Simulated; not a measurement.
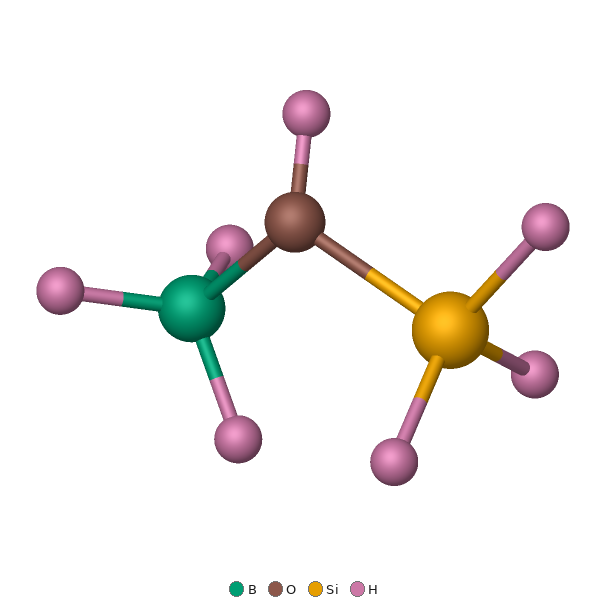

Sticks follow a distance rule. Harmonic vibrations computed with RKS PBE0-D4/def2-TZVP at a stationary point of the same level.

> How many imaginary frequencies does it have?

A minimum: no imaginary frequency, and the lowest mode lies at 118 cm⁻¹.

> List the wavenumbers.

24 modes: 118, 169, 252, 392, 544, 671, 696, 755, 921, 934, 943, 961, 974, 1119, 1155, 1184, 1207, 2229, 2281, 2307, 2438, 2515, 2572, 3885 cm⁻¹.

Run time: the PBE0-D4/def2-TZVP vibrational analysis behind this (10 atoms in its input) took 49 s of wall time on 4 threads of Arm Neoverse V1. The host was shared, and the program was a development build.
